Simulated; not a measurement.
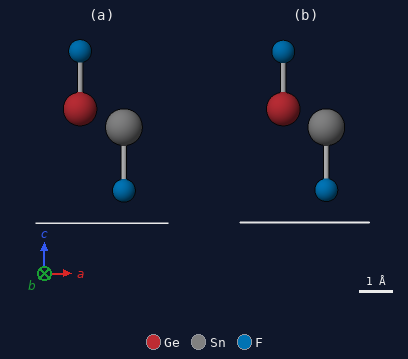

The structure of a slab of composition SnGeF2 before (left) and after (right) a relaxation, at one scale.

The picture is a ball-and-stick view of the 1 × 2 repeat of the cell, outlined in the plane, without the vacuum, seen along the b axis.

Theory: DFT, PBEsol, plane waves, PAW.

Input
```yaml
crystal:
  lattice:
    - [4.676612021, 0.0, 0.0]
    - [-2.3383060105, 4.0500648138, 0.0]
    - [0.0, 0.0, 32.265466664]
  atoms:
    - { symbol: Ge, position: [0.3333333333, 0.6666666667, 0.3184403225] }
    - { symbol: Sn, position: [0.6666666667, 0.3333333333, 0.301168852] }
    - { symbol: F, position: [0.3333333333, 0.6666666667, 0.373722186] }
    - { symbol: F, position: [0.6666666667, 0.3333333333, 0.2406349855] }
  periodic: [true, true, false]
kpoints:
  mp_grid: { grid: [6, 6, 1] }
hamiltonian:
  xc: pbesol
scf:
  occupations: { method: fermi_dirac, width: 0.02 }
relax:
  f_tol: 0.005
  cell: {}
```

Run as
```bash
dft run input.yaml --threads 4 --pin off --max-ram 5529MiB --backend cpu --events-out ev --progress --plain --runs-dir out
```

Question: Summarise the run.

Answer: Over 5 accepted moves (8 points after the start) the energy falls by 22.6 meV per cell of the calculation. Largest force component: 0.42 eV/Å at the start, 0.00055 eV/Å at the end. The line search rejected the trial step at point 1 of the run. The SCF was repeated twice at an unchanged geometry on a basis and grid sized afresh for the cell, which shifted the energy by 5.5 meV per cell of the calculation at most. The atom that moves furthest is F4 (0.019 Å along the normal (+c)). Ge and Sn stay in place. In the plane the drawn cell goes a 4.677 → 4.591 Å (−1.8 %), b 9.353 → 9.183 Å (−1.8 %). Some distances before and after: Sn2–F4 1.953 → 1.935 Å, Ge1–F3 1.784 → 1.766 Å.

Cost: the PBEsol relaxation behind this (4 atoms in its input) took 55 s on 4 threads of AMD EPYC (Zen 3), with a peak memory of 0.9 GiB. The host was shared, and the program was a development build.
